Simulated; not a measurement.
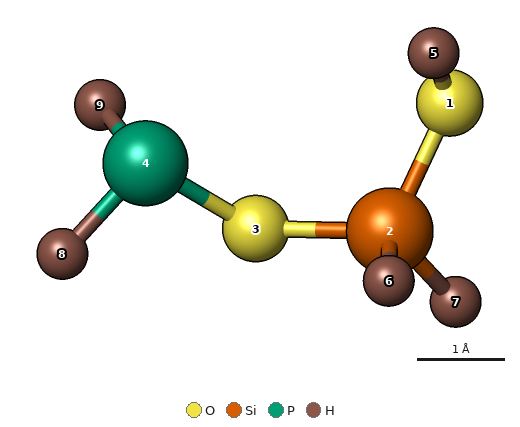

*The starting structure (ball-and-stick view, seen on its broad side; atoms are numbered from 1 in the order of the input).*

Bond lengths as drawn: H–O 0.96 Å, H–P 1.42 Å, H–Si 1.47 to 1.49 Å, O–P 1.65 Å and O–Si 1.64 to 1.65 Å.

**Geometry relaxation, with input and output: SiPH$_{5}$O$_{2}$ (part 1 of 2)**

System: SiPH$_{5}$O$_{2}$.
Method: HF/3-21G, RHF.

The geometry comes from this level: PBE0-D4/def2-TZVP. Figures and captions count atoms from 1; the log counts them from 0 in places.

**Log**
```
The last accepted step is kept in runs//last_step.txt (removed where the run ends without a failure and the disk answers)
Functional definition: HF
  name "HF"
  exchange = exact_x
  correlation = 0
597 factors; integrals over basis functions are off by at most 3.4e-4 eV
mean field evaluation 1: about -21174.2885 eV, gradient 3.8e1 eV
mean field evaluation 2: about -21174.5641 eV, gradient 3.9e1 eV
mean field evaluation 4: about -21177.3610 eV, gradient 2.1e0 eV
mean field evaluation 8: about -21177.3889 eV, gradient 3.9e-2 eV
mean field -21177.38895310 eV, -778.2546894766 hartree, gradient 4.6e-5 eV, S^2 0.000000; 0 other end points of the search recorded, 0 dependent functions left out
the calculation of the forces begins
reference -21177.38895310 eV, -778.2546894766 hartree; 25, 25 occupied and 29, 29 virtual orbitals, 597 factors
relax step   1: F+E_penalty+E_count = -21177.38895310 eV  Δ(F+E_penalty+E_count) = +0.000e0 eV  max|allowed force component| = 2.239e0 eV/Å  Δτ_max = 0.0000 Å  (35 SCF iters, accepted)
these checks for a lower state are left out or cut short: starts, cluster_reference, orbital_swaps, neighbouring_geometries, increment
597 factors; integrals over basis functions are off by at most 3.5e-4 eV
mean field evaluation 16: about -21177.5488 eV, gradient 3.3e-3 eV
mean field -21177.54881120 eV, -778.2605641536 hartree, gradient 1.0e-5 eV, S^2 0.000000; 0 other end points of the search recorded, 0 dependent functions left out
[... from here on the field's lines of each further geometry are left out, up to the last ...]
relax step   2: F+E_penalty+E_count = -21177.54881120 eV  Δ(F+E_penalty+E_count) = -1.599e-1 eV  max|allowed force component| = 7.342e-1 eV/Å  Δτ_max = 0.0828 Å  (36 SCF iters, accepted)
relax step   3: F+E_penalty+E_count = -21177.59686334 eV  Δ(F+E_penalty+E_count) = -4.805e-2 eV  max|allowed force component| = 2.995e-1 eV/Å  Δτ_max = 0.0648 Å  (36 SCF iters, accepted)
relax step   4: F+E_penalty+E_count = -21177.63208289 eV  Δ(F+E_penalty+E_count) = -3.522e-2 eV  max|allowed force component| = 6.507e-1 eV/Å  Δτ_max = 0.1880 Å  (36 SCF iters, accepted)
relax step   5: F+E_penalty+E_count = -21177.67571682 eV  Δ(F+E_penalty+E_count) = -4.363e-2 eV  max|allowed force component| = 3.049e-1 eV/Å  Δτ_max = 0.2000 Å  (36 SCF iters, accepted)
relax step   6: F+E_penalty+E_count = -21177.69314340 eV  Δ(F+E_penalty+E_count) = -1.743e-2 eV  max|allowed force component| = 8.488e-2 eV/Å  Δτ_max = 0.1105 Å  (36 SCF iters, accepted)
relax step   7: F+E_penalty+E_count = -21177.70166260 eV  Δ(F+E_penalty+E_count) = -8.519e-3 eV  max|allowed force component| = 1.611e-1 eV/Å  Δτ_max = 0.1898 Å  (36 SCF iters, accepted)
relax step   8: F+E_penalty+E_count = -21177.71153821 eV  Δ(F+E_penalty+E_count) = -9.876e-3 eV  max|allowed force component| = 4.569e-2 eV/Å  Δτ_max = 0.1473 Å  (35 SCF iters, accepted)
relax step   9: F+E_penalty+E_count = -21177.71440495 eV  Δ(F+E_penalty+E_count) = -2.867e-3 eV  max|allowed force component| = 6.871e-2 eV/Å  Δτ_max = 0.1015 Å  (34 SCF iters, accepted)
relax step  10: F+E_penalty+E_count = -21177.71301075 eV  Δ(F+E_penalty+E_count) = +1.394e-3 eV  max|allowed force component| = 1.927e-1 eV/Å  Δτ_max = 0.1070 Å  (35 SCF iters, rejected (line search))
relax step  11: F+E_penalty+E_count = -21177.71540825 eV  Δ(F+E_penalty+E_count) = -1.003e-3 eV  max|allowed force component| = 2.435e-2 eV/Å  Δτ_max = 0.0535 Å  (37 SCF iters, accepted)
relax step  12: F+E_penalty+E_count = -21177.71510982 eV  Δ(F+E_penalty+E_count) = +2.984e-4 eV  max|allowed force component| = 1.267e-1 eV/Å  Δτ_max = 0.0734 Å  (35 SCF iters, rejected (line search))
relax step  13: F+E_penalty+E_count = -21177.71575091 eV  Δ(F+E_penalty+E_count) = -3.427e-4 eV  max|allowed force component| = 2.174e-2 eV/Å  Δτ_max = 0.0358 Å  (37 SCF iters, accepted)
relax step  14: F+E_penalty+E_count = -21177.71588525 eV  Δ(F+E_penalty+E_count) = -1.343e-4 eV  max|allowed force component| = 6.370e-2 eV/Å  Δτ_max = 0.0487 Å  (37 SCF iters, accepted)
relax step  15: F+E_penalty+E_count = -21177.71629604 eV  Δ(F+E_penalty+E_count) = -4.108e-4 eV  max|allowed force component| = 1.245e-2 eV/Å  Δτ_max = 0.0245 Å  (37 SCF iters, accepted)
relax step  16: F+E_penalty+E_count = -21177.71644300 eV  Δ(F+E_penalty+E_count) = -1.470e-4 eV  max|allowed force component| = 1.581e-2 eV/Å  Δτ_max = 0.0334 Å  (37 SCF iters, accepted)
relax step  17: F+E_penalty+E_count = -21177.71655393 eV  Δ(F+E_penalty+E_count) = -1.109e-4 eV  max|allowed force component| = 3.223e-2 eV/Å  Δτ_max = 0.0373 Å  (37 SCF iters, accepted)
relax step  18: F+E_penalty+E_count = -21177.71663065 eV  Δ(F+E_penalty+E_count) = -7.672e-5 eV  max|allowed force component| = 2.758e-2 eV/Å  Δτ_max = 0.0174 Å  (38 SCF iters, accepted)
relax step  19: F+E_penalty+E_count = -21177.71670900 eV  Δ(F+E_penalty+E_count) = -7.835e-5 eV  max|allowed force component| = 1.581e-2 eV/Å  Δτ_max = 0.0197 Å  (37 SCF iters, accepted)
relax step  20: F+E_penalty+E_count = -21177.71673575 eV  Δ(F+E_penalty+E_count) = -2.675e-5 eV  max|allowed force component| = 1.298e-2 eV/Å  Δτ_max = 0.0134 Å  (37 SCF iters, accepted)
relax step  21: F+E_penalty+E_count = -21177.71676921 eV  Δ(F+E_penalty+E_count) = -3.346e-5 eV  max|allowed force component| = 1.682e-2 eV/Å  Δτ_max = 0.0139 Å  (38 SCF iters, accepted)
relax step  22: F+E_penalty+E_count = -21177.71681680 eV  Δ(F+E_penalty+E_count) = -4.759e-5 eV  max|allowed force component| = 3.523e-2 eV/Å  Δτ_max = 0.0157 Å  (37 SCF iters, accepted)
relax step  23: F+E_penalty+E_count = -21177.71630484 eV  Δ(F+E_penalty+E_count) = +5.120e-4 eV  max|allowed force component| = 7.279e-2 eV/Å  Δτ_max = 0.0965 Å  (36 SCF iters, rejected (line search))
relax step  24: F+E_penalty+E_count = -21177.71678153 eV  Δ(F+E_penalty+E_count) = +3.527e-5 eV  max|allowed force component| = 2.176e-2 eV/Å  Δτ_max = 0.0471 Å  (37 SCF iters, rejected (line search))
relax step  25: F+E_penalty+E_count = -21177.71684722 eV  Δ(F+E_penalty+E_count) = -3.042e-5 eV  max|allowed force component| = 1.226e-2 eV/Å  Δτ_max = 0.0226 Å  (36 SCF iters, accepted)
relax step  26: F+E_penalty+E_count = -21177.71688174 eV  Δ(F+E_penalty+E_count) = -3.452e-5 eV  max|allowed force component| = 7.389e-3 eV/Å  Δτ_max = 0.0123 Å  (37 SCF iters, accepted)
relax step  27: F+E_penalty+E_count = -21177.71686374 eV  Δ(F+E_penalty+E_count) = +1.799e-5 eV  max|allowed force component| = 2.732e-2 eV/Å  Δτ_max = 0.0240 Å  (36 SCF iters, rejected (line search))
relax step  28: F+E_penalty+E_count = -21177.71692174 eV  Δ(F+E_penalty+E_count) = -4.000e-5 eV  max|allowed force component| = 1.312e-2 eV/Å  Δτ_max = 0.0112 Å  (38 SCF iters, accepted)
relax step  29: F+E_penalty+E_count = -21177.71692907 eV  Δ(F+E_penalty+E_count) = -7.330e-6 eV  max|allowed force component| = 1.467e-2 eV/Å  Δτ_max = 0.0147 Å  (37 SCF iters, accepted)
relax step  30: F+E_penalty+E_count = -21177.71640406 eV  Δ(F+E_penalty+E_count) = +5.250e-4 eV  max|allowed force component| = 4.319e-2 eV/Å  Δτ_max = 0.0654 Å  (37 SCF iters, rejected (line search))
relax step  31: F+E_penalty+E_count = -21177.71688494 eV  Δ(F+E_penalty+E_count) = +4.413e-5 eV  max|allowed force component| = 1.298e-2 eV/Å  Δτ_max = 0.0324 Å  (37 SCF iters, rejected (line search))
relax step  32: F+E_penalty+E_count = -21177.71693168 eV  Δ(F+E_penalty+E_count) = -2.610e-6 eV  max|allowed force component| = 4.090e-3 eV/Å  Δτ_max = 0.0159 Å  (38 SCF iters, accepted)
relax step  33: F+E_penalty+E_count = -21177.71693918 eV  Δ(F+E_penalty+E_count) = -7.503e-6 eV  max|allowed force component| = 3.259e-3 eV/Å  Δτ_max = 0.0082 Å  (37 SCF iters, accepted)
relax step  34: F+E_penalty+E_count = -21177.71694012 eV  Δ(F+E_penalty+E_count) = -9.359e-7 eV  max|allowed force component| = 4.550e-3 eV/Å  Δτ_max = 0.0087 Å  (37 SCF iters, accepted)
relax step  35: F+E_penalty+E_count = -21177.71694195 eV  Δ(F+E_penalty+E_count) = -1.827e-6 eV  max|allowed force component| = 3.266e-3 eV/Å  Δτ_max = 0.0023 Å  (38 SCF iters, accepted)
relax step  36: F+E_penalty+E_count = -21177.71694272 eV  Δ(F+E_penalty+E_count) = -7.741e-7 eV  max|allowed force component| = 1.612e-3 eV/Å  Δτ_max = 0.0012 Å  (38 SCF iters, accepted)
the calculation of the forces begins
reference -21177.71694354 eV, -778.2667429029 hartree; 25, 25 occupied and 29, 29 virtual orbitals, 597 factors
relax step  37: F+E_penalty+E_count = -21177.71694354 eV  Δ(F+E_penalty+E_count) = -8.173e-7 eV  max|allowed force component| = 1.919e-3 eV/Å  Δτ_max = 0.0029 Å  (38 SCF iters, accepted)
597 factors; integrals over basis functions are off by at most 3.6e-4 eV
mean field evaluation 352: about -21177.7158 eV, gradient 6.1e-1 eV
```

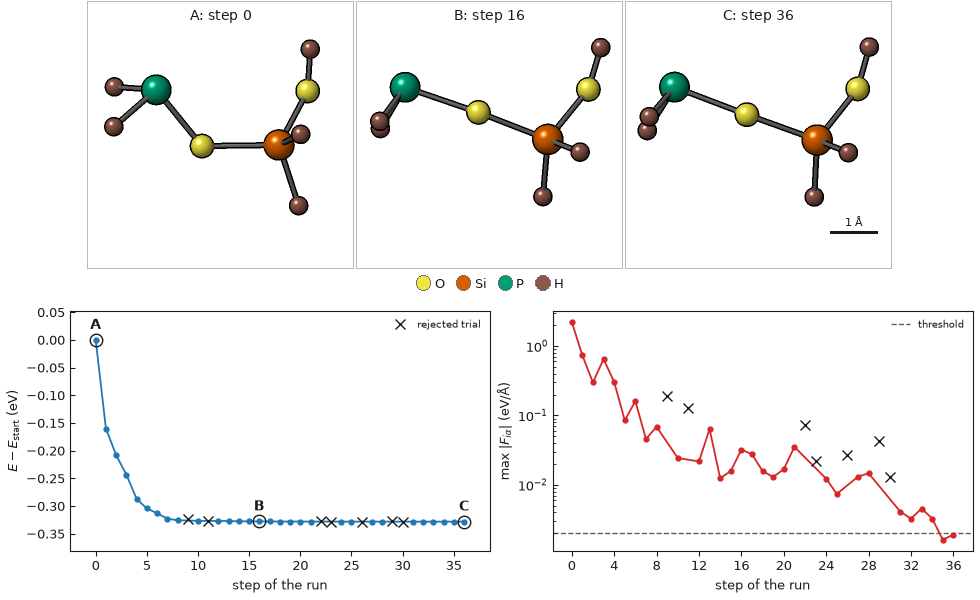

*Frames of the relaxation (ball-and-stick view, seen at a tilt) above the curves, on which the letters mark them (the first geometry is step 0 here and step 1 in the log).*

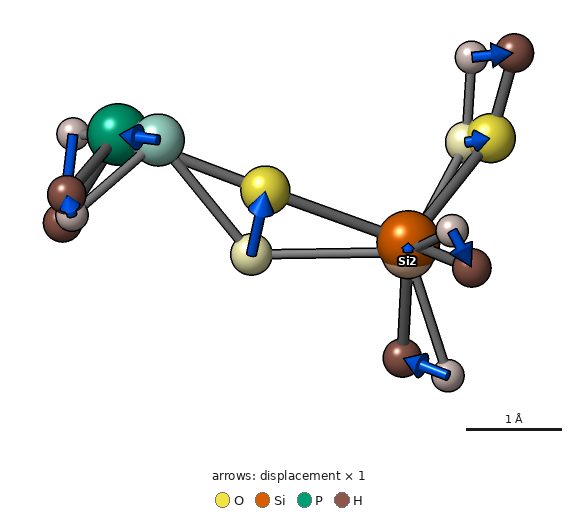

*Start (faint) and end (solid) with the displacements as blue arrows, at true length (ball-and-stick view, seen at a tilt). The two geometries are laid on each other by the best rigid fit.*

The atom that moves furthest after the best rigid fit is H9 (0.94 Å). Largest moves by element: H 0.94 Å, O 0.78 Å, P 0.50 Å, Si 0.11 Å. Distances before and after: O1–Si2 1.637 → 1.661 Å, O3–P4 1.646 → 1.661 Å, Si2–O3 1.648 → 1.634 Å, Si2–H6 1.486 → 1.479 Å. Among the angles that change: Si2–O3–P4 125.8° → 165.6°, Si2–O1–H5 118.2° → 128.4°, O3–Si2–H7 105.8° → 110.5°. After 36 geometry steps the energy has fallen by 0.328 eV. Largest force component: 2.2 eV/Å at the start, 0.0019 eV/Å at the end. The line search rejected the trial steps at points 9, 11, 22, 23, 26, 29, 30 (counted from 0) and went back. (Atoms are counted from 1 in the order of the input.)

```
mean field -21177.71694354 eV, -778.2667429029 hartree, gradient 1.2e-5 eV, S^2 0.000000; 1 other end points of the search recorded, 0 dependent functions left out
the calculation of the forces begins
reference -21177.71694354 eV, -778.2667429029 hartree; 25, 25 occupied and 29, 29 virtual orbitals, 597 factors
Total energy: -21177.71694354 eV, -778.2667429029 hartree
Atom 0 at    -0.243575     1.413381    -1.670094 Å, force     0.001004    -0.001077     0.000358 eV/Å
Atom 1 at     0.728584     0.612470    -0.587474 Å, force    -0.000164     0.000714    -0.000921 eV/Å
Atom 2 at    -0.144622    -0.222231     0.512795 Å, force    -0.001051    -0.001117     0.001229 eV/Å
Atom 3 at    -1.199056    -1.242438     1.290551 Å, force    -0.000332     0.001919    -0.000655 eV/Å
Atom 4 at    -0.893828     2.096151    -1.494614 Å, force    -0.000755     0.000758    -0.000091 eV/Å
Atom 5 at     1.583998     1.562982     0.155967 Å, force     0.000446     0.000502     0.000459 eV/Å
Atom 6 at     1.547248    -0.303115    -1.400040 Å, force    -0.000094    -0.000408    -0.000433 eV/Å
Atom 7 at    -0.453612    -1.474445     2.482058 Å, force     0.000407    -0.000140     0.000620 eV/Å
Atom 8 at    -0.836637    -2.488955     0.693750 Å, force     0.000540    -0.001153    -0.000567 eV/Å
Dipole moment:    -0.096454     0.009524     0.273362 e Å
```

Time and hardware: the run behind this (9 atoms in its input) took 14 s (wall time) on one thread of AMD EPYC 9R45 (Zen 5). Launch command: `dft run input.yaml --threads 1 --pin off --max-ram 3480MiB --events-out events.jsonl --progress --plain --runs-dir runs`. The host was shared with other jobs. The program was a development build.
